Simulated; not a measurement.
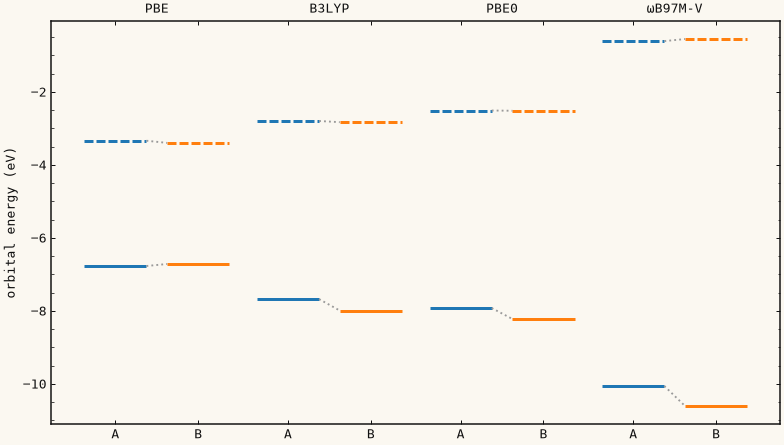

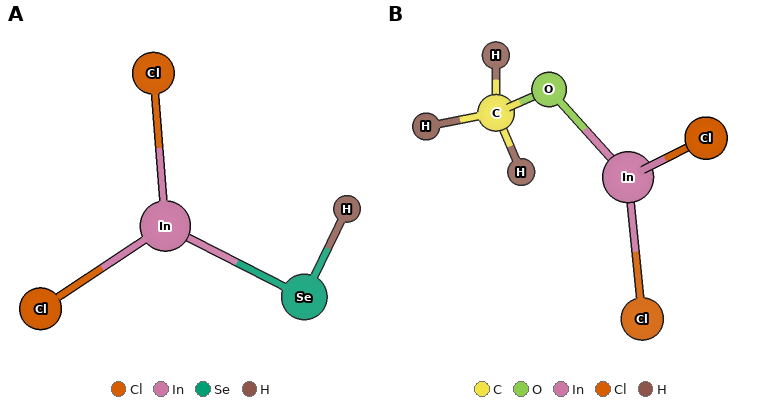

One change: A, InHSeCl₂ (SMILES [Cl][In]([Cl])[SeH]), becomes B, CH₃Cl₂InO (SMILES C[O][In]([Cl])[Cl]). SeH on In is replaced by CH₃O (bound through O). HOMO (solid) and LUMO (dashed) computed in def2-TZVPP at PBE0-D4/def2-TZVP geometries, both minima by their frequencies, gas phase.

**What does the change do to HOMO and LUMO?**

PBE: the HOMO rises by 0.05 eV, the LUMO falls by 0.06 eV, and the separation goes from 3.43 to 3.32 eV. B3LYP: the HOMO falls by 0.31 eV, the LUMO falls by 0.03 eV, and the separation goes from 4.88 to 5.16 eV. PBE0: the HOMO falls by 0.30 eV, the LUMO hardly moves, and the separation goes from 5.41 to 5.71 eV. ωB97M-V: the HOMO falls by 0.55 eV, the LUMO rises by 0.06 eV, and the separation goes from 9.45 to 10.05 eV.

**Do the functionals agree on the effect?**

Not on every direction; the HOMO shift lies between −0.55 and 0.05 eV and the LUMO shift between −0.06 and 0.06 eV, while the separations themselves differ by up to 6.7 eV between functionals.

Caveats: core potentials past krypton; spin-orbit coupling is left out, and with In it can shift these values; one conformer of each flexible molecule.
